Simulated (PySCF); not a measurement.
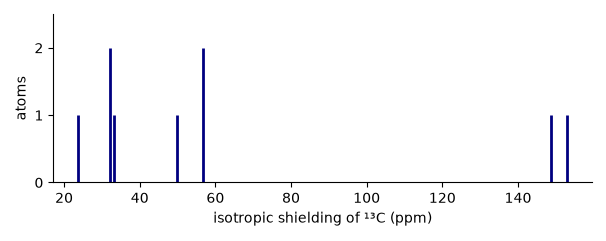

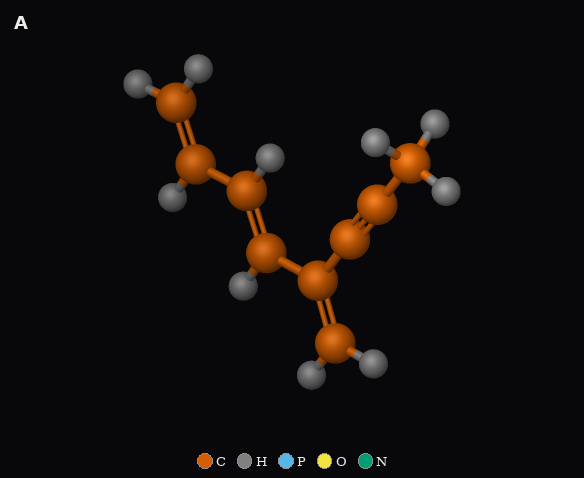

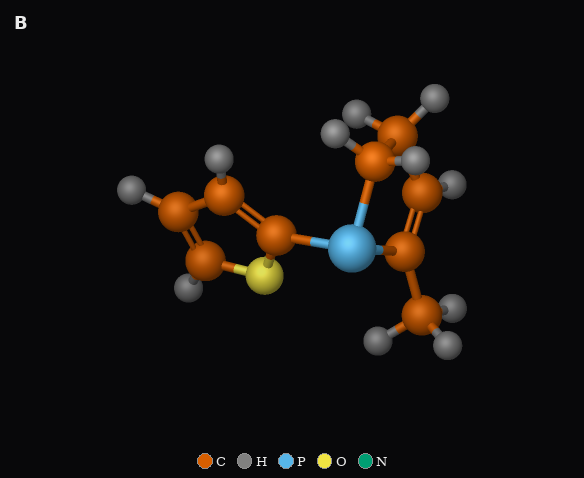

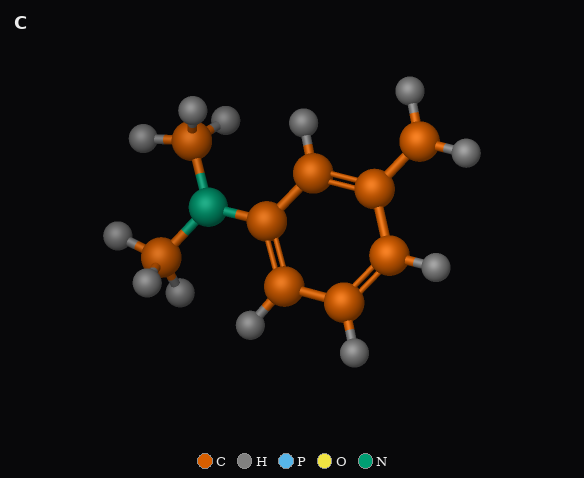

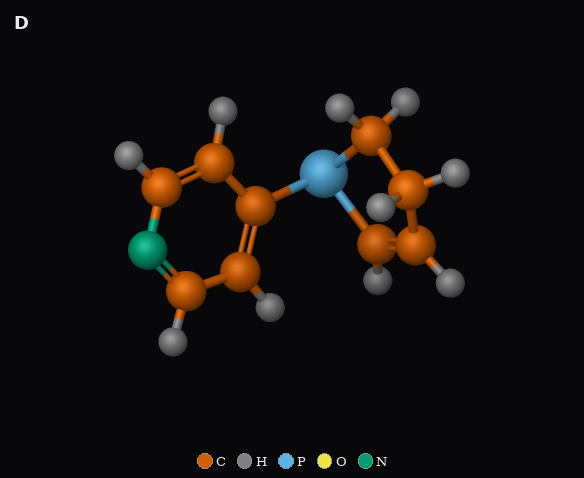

The sticks are computed shieldings of one of the molecules, for one fixed geometry (GFN2-xTB) with near-equal lines merged to their mean. Low shielding means a high chemical shift. Method: GIAO PBE0/pcSseg-1 NMR shielding, non-relativistic, gas phase (PySCF 2.14.0).

Match the spectrum to a structure.

Answer. D, `C1=CP(c2ccncc2)CC1`. Its 9 C atoms give lines at 23.6, 32.1 (2 atoms), 33.2, 49.9, 56.8 (2 atoms), 148.8, 153.1 ppm.

The geometry is semi-empirical. Around P such bond lengths and angles can be off by a tenth of an ångström or more and by several degrees, and values that hang on the shape move with them.

Run times: 4 timed runs behind this (PBE0/pcSseg-1 NMR shielding; inputs of 19 to 22 atoms) needed 64 s to 2 min of wall time each, on one thread of Arm Neoverse N1. The hosts were shared with other jobs.
